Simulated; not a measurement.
# Dielectric screening across eight layers of LiH(001)

Eight layers of LiH(001) in a weak electric field along the normal (PBE in the unnamed code), with the atoms held in place. The curve is the change of the local field over that of the applied one, averaged over planes and then over 2.0 Å along z; ticks mark the 8 atomic layers.

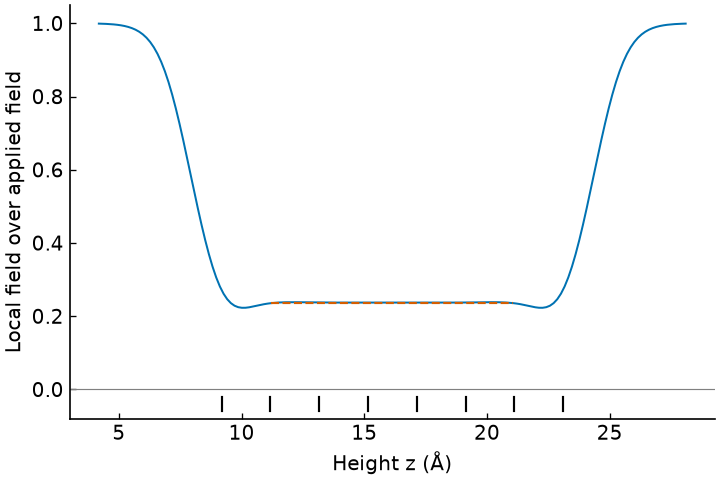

At the edges of the plot the field comes close to the applied one. In the middle it averages 0.24 of the applied field (dashed), whose inverse, about 4.2, is a rough figure for the permittivity of the interior across the layers, from the electrons alone since the atoms are held.

Unless a measurement is named, the values are calculated.

Wall times in the study that this comes from, which may hold more runs than are used here (unnamed code, SCF, PBE, LiH, 16 atoms, k-mesh 10×10×1, cutoff 420 eV): 2 runs, 5.8 to 5.9 s each, on 4 threads of Arm Neoverse V1, shared host.
